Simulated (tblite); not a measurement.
# Geometry relaxation, with input and output: C₅H₁₁BSi (part 1 of 4)

System: C₅H₁₁BSi, SMILES CCCBC#C[SiH3].
Method: GFN2-xTB geometry optimisation, gas phase (tblite 0.8.0).

It belongs to a series of runs on one base structure; here: H on B replaced by nPr.

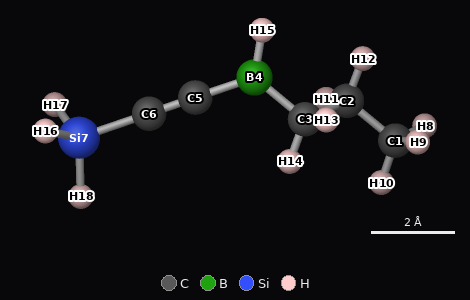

Fig. 1: The structure as given in the input (ball-and-stick view, seen at a tilt; atoms are numbered from 1 in the order of the input).

## The input
```
{"job": {"kind": "relax", "xc": "GFN2-xTB", "basis": "xTB"}, "charge": 0, "multiplicity": 1}
C     -3.251800    -0.688200    -0.290400
C     -2.121600     0.074900     0.371200
C     -1.015800     0.424400    -0.628600
B      0.166000     1.228100     0.063400
C      1.588800     0.644700     0.082900
C      2.701400     0.192900     0.075100
Si     4.388600    -0.486800     0.076900
H     -4.030500    -0.926400     0.469700
H     -3.717400    -0.064100    -1.082500
H     -2.892100    -1.632700    -0.732300
H     -1.693600    -0.569700     1.184800
H     -2.527600     0.994100     0.844300
H     -1.452800     1.073600    -1.422100
H     -0.620700    -0.499900    -1.099300
H     -0.049000     2.264600     0.601900
H      5.281400     0.414500    -0.643900
H      4.859200    -0.622100     1.470500
H      4.378600    -1.815600    -0.566700
```

The first line tells a small driver script what to run in tblite; the rest is the geometry in Å.

Launch command:
```bash
OMP_NUM_THREADS=1 python <driver script> task.json out
```

## Output
```
step      E/eV     max force
  0    -522.40626    2.501
  1    -522.44330    3.392
  2    -522.50451    0.592
  3    -522.51487    0.199
  4    -522.51918    0.127
  5    -522.52080    0.082
  6    -522.52149    0.074
  7    -522.52240    0.075
  8    -522.52301    0.059
  9    -522.52332    0.034
 10    -522.52347    0.027
 11    -522.52361    0.033
 12    -522.52375    0.032
 13    -522.52388    0.026
 14    -522.52397    0.024
 15    -522.52404    0.020
 16    -522.52412    0.021
 17    -522.52418    0.021
 18    -522.52423    0.015
 19    -522.52427    0.013
 20    -522.52430    0.016
 21    -522.52435    0.017
 22    -522.52441    0.020
 23    -522.52448    0.021
 24    -522.52456    0.021
 25    -522.52464    0.023
 26    -522.52471    0.018
 27    -522.52477    0.017
 28    -522.52482    0.016
 29    -522.52487    0.018
 30    -522.52492    0.018
 31    -522.52498    0.022
 32    -522.52506    0.029
 33    -522.52515    0.028
 34    -522.52522    0.023
 35    -522.52529    0.022
 36    -522.52538    0.025
 37    -522.52547    0.027
 38    -522.52555    0.022
 39    -522.52561    0.017
 40    -522.52565    0.017
 41    -522.52570    0.015
 42    -522.52574    0.017
 43    -522.52578    0.014
 44    -522.52582    0.015
 45    -522.52586    0.019
 46    -522.52593    0.020
 47    -522.52599    0.022
 48    -522.52606    0.021
 49    -522.52615    0.028
 50    -522.52631    0.039
 51    -522.52659    0.046
 52    -522.52690    0.043
 53    -522.52715    0.032
 54    -522.52737    0.031
 55    -522.52755    0.041
 56    -522.52778    0.045
 57    -522.52816    0.048
 58    -522.52860    0.052
 59    -522.52905    0.043
 60    -522.52940    0.037
 61    -522.52953    0.066
 62    -522.52987    0.035
 63    -522.53013    0.034
 64    -522.53099    0.056
 65    -522.53151    0.070
 66    -522.53236    0.080
 67    -522.53339    0.098
 68    -522.53490    0.098
 69    -522.53507    0.232
 70    -522.53799    0.067
 71    -522.53901    0.051
 72    -522.54016    0.095
 73    -522.54068    0.049
 74    -522.54135    0.041
 75    -522.54294    0.049
 76    -522.54344    0.065
 77    -522.54375    0.065
 78    -522.54424    0.051
 79    -522.54463    0.059
 80    -522.54512    0.053
 81    -522.54554    0.044
 82    -522.54582    0.034
 83    -522.54603    0.031
 84    -522.54627    0.043
 85    -522.54659    0.050
 86    -522.54697    0.049
 87    -522.54748    0.060
 88    -522.54767    0.044
 89    -522.54786    0.049
 90    -522.54815    0.041
 91    -522.54860    0.044
 92    -522.54898    0.041
 93    -522.54919    0.037
 94    -522.54926    0.036
 95    -522.54938    0.028
 96    -522.54948    0.021
 97    -522.54960    0.019
 98    -522.54967    0.022
 99    -522.54972    0.023
100    -522.54977    0.023
101    -522.54986    0.023
102    -522.55000    0.029
103    -522.55018    0.030
104    -522.55038    0.039
105    -522.55059    0.087
106    -522.55085    0.056
107    -522.55119    0.044
108    -522.55150    0.059
109    -522.55169    0.071
110    -522.55204    0.036
111    -522.55227    0.032
112    -522.55241    0.023
113    -522.55255    0.025
114    -522.55268    0.022
115    -522.55280    0.029
116    -522.55293    0.022
117    -522.55304    0.018
118    -522.55312    0.017
119    -522.55317    0.017
120    -522.55324    0.015
121    -522.55330    0.012
122    -522.55335    0.010
123    -522.55337    0.009
```

## Trajectory as extended XYZ (Å, eV, eV/Å), 45 of the 124 frames kept, from step=0 to step=123
```
18
Properties=species:S:1:pos:R:3:forces:R:3 step=0 energy=-522.40626
C    -3.2518   -0.6882   -0.2904   -0.7860  -0.1040  -0.0550
C    -2.1216    0.0749    0.3712    0.1880  -0.2210   0.7120
C    -1.0158    0.4244   -0.6286    0.4650   0.2000  -0.3270
B     0.1660    1.2281    0.0634    0.6810  -0.1030   0.2050
C     1.5888    0.6447    0.0829   -2.2900   1.0050  -0.0500
C     2.7014    0.1929    0.0751    0.7220  -0.2850   0.0050
Si    4.3886   -0.4868    0.0769    0.7640  -0.5710   0.1840
H    -4.0305   -0.9264    0.4697    0.4530   0.0900  -0.6020
H    -3.7174   -0.0641   -1.0825    0.2480  -0.4930   0.4330
H    -2.8921   -1.6327   -0.7323   -0.1940   0.4670   0.1610
H    -1.6936   -0.5697    1.1848   -0.2670   0.5700  -0.5430
H    -2.5276    0.9941    0.8443    0.2950  -0.4490  -0.2460
H    -1.4528    1.0736   -1.4221    0.1880  -0.5030   0.3440
H    -0.6207   -0.4999   -1.0993   -0.4720   0.4250   0.1230
H    -0.0490    2.2646    0.6019    0.1000  -0.3020  -0.1600
H     5.2814    0.4145   -0.6439    0.0280   0.1000  -0.0930
H     4.8592   -0.6221    1.4705   -0.1060   0.0230  -0.1460
H     4.3786   -1.8156   -0.5667   -0.0190   0.1500   0.0550
18
Properties=species:S:1:pos:R:3:forces:R:3 step=3 energy=-522.51487
C    -3.2625   -0.6888   -0.2890    0.0710   0.0680   0.0380
C    -2.1185    0.0702    0.3773    0.0710  -0.0150  -0.0880
C    -1.0038    0.4302   -0.6283    0.0340   0.0150   0.1380
B     0.1753    1.2287    0.0690    0.0030  -0.0080   0.0370
C     1.5655    0.6575    0.0813   -0.1140   0.1200  -0.0210
C     2.6908    0.1975    0.0758    0.1560  -0.0600   0.0170
Si    4.4066   -0.5005    0.0815   -0.1130   0.0480   0.0010
H    -4.0222   -0.9256    0.4542   -0.0350  -0.0330  -0.0880
H    -3.7120   -0.0778   -1.0718   -0.0060  -0.1010   0.0310
H    -2.8992   -1.6182   -0.7277   -0.0630   0.0770   0.0030
H    -1.6989   -0.5553    1.1731   -0.0040   0.1080  -0.0560
H    -2.5176    0.9810    0.8377    0.1190  -0.0840  -0.0540
H    -1.4478    1.0579   -1.4128    0.0440  -0.1530   0.0770
H    -0.6363   -0.4884   -1.0974   -0.1850   0.0710  -0.0170
H    -0.0454    2.2550    0.5970    0.0410  -0.0380  -0.0100
H     5.2825    0.4179   -0.6473   -0.0040   0.0290  -0.0410
H     4.8565   -0.6219    1.4685   -0.0170  -0.0100   0.0510
H     4.3783   -1.8132   -0.5660    0.0020  -0.0340  -0.0200
18
Properties=species:S:1:pos:R:3:forces:R:3 step=6 energy=-522.52149
C    -3.2593   -0.6857   -0.2870   -0.0190  -0.0140  -0.0190
C    -2.1147    0.0697    0.3736   -0.0070   0.0000   0.0410
C    -1.0006    0.4305   -0.6207    0.0070  -0.0290  -0.0140
B     0.1763    1.2282    0.0720    0.0180  -0.0020   0.0150
C     1.5663    0.6631    0.0796    0.0410   0.0300  -0.0140
C     2.6907    0.1980    0.0771   -0.0050   0.0140   0.0090
Si    4.4028   -0.4991    0.0817    0.0150  -0.0050   0.0010
H    -4.0244   -0.9277    0.4479   -0.0180  -0.0080  -0.0100
H    -3.7129   -0.0841   -1.0707   -0.0210   0.0090  -0.0330
H    -2.9032   -1.6134   -0.7280    0.0100  -0.0240  -0.0250
H    -1.6979   -0.5487    1.1705    0.0430  -0.0130   0.0380
H    -2.5089    0.9768    0.8342    0.0310   0.0630   0.0080
H    -1.4450    1.0480   -1.4075   -0.0010   0.0090   0.0040
H    -0.6495   -0.4850   -1.0990   -0.0380  -0.0600  -0.0220
H    -0.0423    2.2531    0.5970    0.0160   0.0220   0.0270
H     5.2812    0.4196   -0.6501   -0.0380  -0.0040  -0.0090
H     4.8544   -0.6225    1.4713   -0.0330  -0.0020  -0.0030
H     4.3784   -1.8146   -0.5670   -0.0020   0.0150   0.0040
18
Properties=species:S:1:pos:R:3:forces:R:3 step=8 energy=-522.52301
C    -3.2600   -0.6857   -0.2879    0.0200  -0.0070  -0.0030
C    -2.1136    0.0696    0.3764   -0.0360  -0.0030  -0.0300
C    -0.9991    0.4277   -0.6192   -0.0050  -0.0160   0.0050
B     0.1786    1.2275    0.0744   -0.0330   0.0190  -0.0140
C     1.5696    0.6685    0.0776    0.0040   0.0190  -0.0040
C     2.6915    0.1990    0.0785    0.0320   0.0050   0.0000
Si    4.4022   -0.4986    0.0819    0.0210  -0.0240   0.0100
H    -4.0269   -0.9293    0.4445   -0.0080  -0.0040  -0.0010
H    -3.7152   -0.0857   -1.0734    0.0120   0.0120  -0.0010
H    -2.9037   -1.6140   -0.7305    0.0090   0.0090   0.0000
H    -1.6937   -0.5471    1.1729    0.0080  -0.0210   0.0380
H    -2.5025    0.9810    0.8334    0.0060   0.0330   0.0150
H    -1.4439    1.0451   -1.4049   -0.0070   0.0400  -0.0070
H    -0.6581   -0.4893   -1.1016    0.0160  -0.0570  -0.0020
H    -0.0396    2.2545    0.5997    0.0090  -0.0230   0.0080
H     5.2771    0.4199   -0.6520   -0.0190   0.0080  -0.0130
H     4.8505   -0.6230    1.4724   -0.0250  -0.0010  -0.0030
H     4.3782   -1.8138   -0.5671   -0.0030   0.0110   0.0040
18
Properties=species:S:1:pos:R:3:forces:R:3 step=11 energy=-522.52361
C    -3.2598   -0.6859   -0.2884   -0.0040   0.0080   0.0070
C    -2.1146    0.0694    0.3771    0.0160   0.0030   0.0130
C    -0.9993    0.4250   -0.6195   -0.0010  -0.0040  -0.0060
B     0.1779    1.2276    0.0734    0.0130  -0.0180  -0.0170
C     1.5717    0.6719    0.0762    0.0020   0.0010  -0.0100
C     2.6933    0.2006    0.0790   -0.0050   0.0180  -0.0030
Si    4.4033   -0.4997    0.0825   -0.0090   0.0100  -0.0030
H    -4.0282   -0.9302    0.4428    0.0000  -0.0030  -0.0070
H    -3.7145   -0.0852   -1.0742    0.0180   0.0060   0.0070
H    -2.9028   -1.6136   -0.7316    0.0100   0.0090   0.0030
H    -1.6928   -0.5473    1.1756   -0.0280   0.0130  -0.0110
H    -2.4996    0.9843    0.8340    0.0030  -0.0170  -0.0050
H    -1.4435    1.0469   -1.4039    0.0090  -0.0060   0.0100
H    -0.6600   -0.4947   -1.1019    0.0010   0.0080   0.0170
H    -0.0383    2.2532    0.6016   -0.0080  -0.0180   0.0030
H     5.2737    0.4207   -0.6540   -0.0090   0.0060  -0.0090
H     4.8469   -0.6234    1.4731   -0.0090  -0.0030   0.0150
H     4.3779   -1.8132   -0.5670   -0.0010  -0.0110  -0.0050
18
Properties=species:S:1:pos:R:3:forces:R:3 step=14 energy=-522.52397
C    -3.2592   -0.6851   -0.2877   -0.0010   0.0020  -0.0070
C    -2.1142    0.0697    0.3777    0.0010   0.0030   0.0090
C    -0.9993    0.4227   -0.6195    0.0110   0.0050   0.0110
B     0.1784    1.2258    0.0705    0.0110  -0.0030   0.0130
C     1.5731    0.6745    0.0736    0.0010  -0.0100  -0.0190
C     2.6949    0.2042    0.0788    0.0040   0.0060  -0.0060
Si    4.4031   -0.4997    0.0828   -0.0040   0.0040  -0.0010
H    -4.0293   -0.9313    0.4407    0.0010   0.0030   0.0030
H    -3.7112   -0.0837   -1.0736    0.0000   0.0140  -0.0080
H    -2.9006   -1.6115   -0.7316    0.0090  -0.0030   0.0000
H    -1.6959   -0.5464    1.1769    0.0020  -0.0080   0.0100
H    -2.4973    0.9846    0.8340   -0.0120   0.0080   0.0000
H    -1.4422    1.0475   -1.4021    0.0030  -0.0230  -0.0060
H    -0.6609   -0.4980   -1.0999   -0.0020   0.0090  -0.0020
H    -0.0385    2.2487    0.6032   -0.0140  -0.0080   0.0010
H     5.2700    0.4223   -0.6567   -0.0040  -0.0030   0.0020
H     4.8427   -0.6240    1.4755   -0.0060  -0.0010  -0.0050
H     4.3776   -1.8139   -0.5675   -0.0010   0.0050   0.0050
18
Properties=species:S:1:pos:R:3:forces:R:3 step=17 energy=-522.52418
C    -3.2587   -0.6841   -0.2882    0.0100   0.0040  -0.0020
C    -2.1139    0.0702    0.3792   -0.0120  -0.0020  -0.0050
C    -0.9981    0.4217   -0.6179   -0.0100  -0.0090   0.0080
B     0.1799    1.2241    0.0704   -0.0190   0.0070   0.0070
C     1.5741    0.6748    0.0692   -0.0020   0.0010  -0.0070
C     2.6966    0.2071    0.0777    0.0080  -0.0060  -0.0100
Si    4.4025   -0.4992    0.0828    0.0120  -0.0080   0.0010
H    -4.0296   -0.9314    0.4395    0.0070   0.0080  -0.0070
H    -3.7091   -0.0809   -1.0742    0.0010  -0.0020   0.0010
H    -2.8980   -1.6103   -0.7317   -0.0030   0.0080  -0.0020
H    -1.6977   -0.5467    1.1790    0.0050   0.0000   0.0080
H    -2.4976    0.9858    0.8340   -0.0050   0.0040   0.0030
H    -1.4408    1.0445   -1.4018   -0.0010  -0.0060  -0.0060
H    -0.6615   -0.4989   -1.0987    0.0080  -0.0110   0.0000
H    -0.0408    2.2449    0.6046   -0.0040   0.0050   0.0110
H     5.2673    0.4228   -0.6582    0.0080   0.0000   0.0020
H     4.8394   -0.6245    1.4764   -0.0010   0.0020  -0.0070
H     4.3773   -1.8136   -0.5671   -0.0010   0.0050   0.0040
18
Properties=species:S:1:pos:R:3:forces:R:3 step=20 energy=-522.52430
C    -3.2579   -0.6831   -0.2887   -0.0060   0.0010   0.0010
C    -2.1146    0.0703    0.3803    0.0080   0.0020   0.0050
C    -0.9984    0.4202   -0.6166    0.0030  -0.0020  -0.0060
B     0.1791    1.2236    0.0711    0.0040  -0.0030  -0.0010
C     1.5746    0.6750    0.0659   -0.0010   0.0080   0.0030
C     2.6977    0.2083    0.0757   -0.0130  -0.0010  -0.0100
Si    4.4033   -0.4994    0.0827   -0.0060   0.0090  -0.0060
H    -4.0290   -0.9305    0.4381   -0.0060   0.0010  -0.0020
H    -3.7077   -0.0794   -1.0745    0.0010  -0.0020  -0.0030
H    -2.8968   -1.6089   -0.7321   -0.0010   0.0000  -0.0070
H    -1.6985   -0.5467    1.1808   -0.0050   0.0110  -0.0030
H    -2.4986    0.9866    0.8342    0.0020  -0.0060  -0.0010
H    -1.4402    1.0420   -1.4022   -0.0010  -0.0060   0.0030
H    -0.6607   -0.5005   -1.0976    0.0000  -0.0060   0.0140
H    -0.0427    2.2435    0.6068    0.0010   0.0000   0.0100
H     5.2670    0.4231   -0.6587    0.0130   0.0000   0.0020
H     4.8377   -0.6246    1.4762    0.0050   0.0010   0.0050
H     4.3770   -1.8132   -0.5664    0.0010  -0.0090  -0.0030
18
Properties=species:S:1:pos:R:3:forces:R:3 step=22 energy=-522.52441
C    -3.2573   -0.6821   -0.2891   -0.0120  -0.0050  -0.0030
C    -2.1149    0.0706    0.3811    0.0070   0.0030  -0.0010
C    -0.9985    0.4183   -0.6157    0.0170   0.0100  -0.0020
B     0.1782    1.2233    0.0719    0.0150   0.0030  -0.0020
C     1.5747    0.6763    0.0632   -0.0010   0.0080   0.0070
C     2.6976    0.2090    0.0726   -0.0100   0.0000  -0.0080
Si    4.4037   -0.4989    0.0820   -0.0140   0.0080  -0.0050
H    -4.0290   -0.9293    0.4364   -0.0160  -0.0060   0.0080
H    -3.7063   -0.0784   -1.0750   -0.0010   0.0080  -0.0090
H    -2.8960   -1.6072   -0.7332    0.0010  -0.0090  -0.0060
H    -1.6996   -0.5455    1.1824   -0.0030   0.0000   0.0030
H    -2.4992    0.9868    0.8344    0.0030   0.0030  -0.0020
H    -1.4397    1.0388   -1.4024   -0.0020  -0.0040  -0.0010
H    -0.6600   -0.5030   -1.0951   -0.0030  -0.0020   0.0170
H    -0.0443    2.2423    0.6102    0.0030  -0.0140   0.0020
H     5.2684    0.4234   -0.6590    0.0100  -0.0040   0.0040
H     4.8366   -0.6244    1.4764    0.0030   0.0040  -0.0030
H     4.3768   -1.8137   -0.5661    0.0020  -0.0020  -0.0010
18
Properties=species:S:1:pos:R:3:forces:R:3 step=25 energy=-522.52464
C    -3.2572   -0.6804   -0.2904   -0.0010  -0.0020  -0.0020
C    -2.1151    0.0713    0.3828   -0.0140  -0.0020  -0.0070
C    -0.9968    0.4151   -0.6133   -0.0040   0.0030   0.0120
B     0.1779    1.2230    0.0733    0.0000   0.0070  -0.0050
C     1.5751    0.6805    0.0581    0.0070   0.0030   0.0090
C     2.6968    0.2106    0.0642    0.0140  -0.0020   0.0000
Si    4.4030   -0.4971    0.0797    0.0020  -0.0080  -0.0010
H    -4.0312   -0.9277    0.4332   -0.0040  -0.0080  -0.0040
H    -3.7032   -0.0750   -1.0771   -0.0020   0.0040   0.0010
H    -2.8944   -1.6045   -0.7364   -0.0090  -0.0040   0.0080
H    -1.7025   -0.5429    1.1865   -0.0020  -0.0120   0.0010
H    -2.5000    0.9879    0.8345    0.0040   0.0120  -0.0070
H    -1.4387    1.0310   -1.4031    0.0080   0.0010  -0.0060
H    -0.6586   -0.5090   -1.0871    0.0050   0.0030   0.0100
H    -0.0476    2.2376    0.6183    0.0030  -0.0090   0.0010
H     5.2729    0.4233   -0.6588   -0.0010  -0.0120   0.0080
H     4.8341   -0.6232    1.4759   -0.0080   0.0090  -0.0200
H     4.3768   -1.8144   -0.5653    0.0030   0.0150   0.0020
```

Time and hardware: the GFN2-xTB geometry optimisation behind this (18 atoms in its input) took 1.3 s of wall time on one thread of Arm Neoverse N1, with a peak memory of 0.18 GiB. The host was shared, so the time is rough.
